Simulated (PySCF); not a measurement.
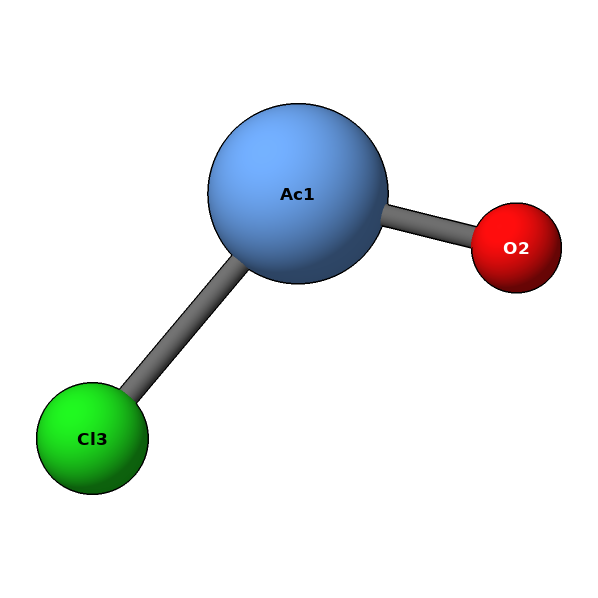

The questions are on atomic polar tensor charges. Charge 0, singlet. The computed structure is the end point of a B3LYP/RSC97/def2-SVP with core potentials optimisation. Properties computed with RKS-based B3LYP, Ac Stuttgart RSC 1997 with ECP60, O def2-SVP, Cl def2-SVP; scalar-relativistic core potentials; density fitting (PySCF 2.14.0).

Give the atomic polar tensor charges atom by atom.

| atom | value (e) |
| --- | --- |
| Ac1 | 1.79 |
| O2 | −1.07 |
| Cl3 | −0.73 |

The search tried a few shapes and spins; others may lie lower.

The PySCF run behind this (3 atoms in its input) took 59 s on 4 threads (processor not recorded).
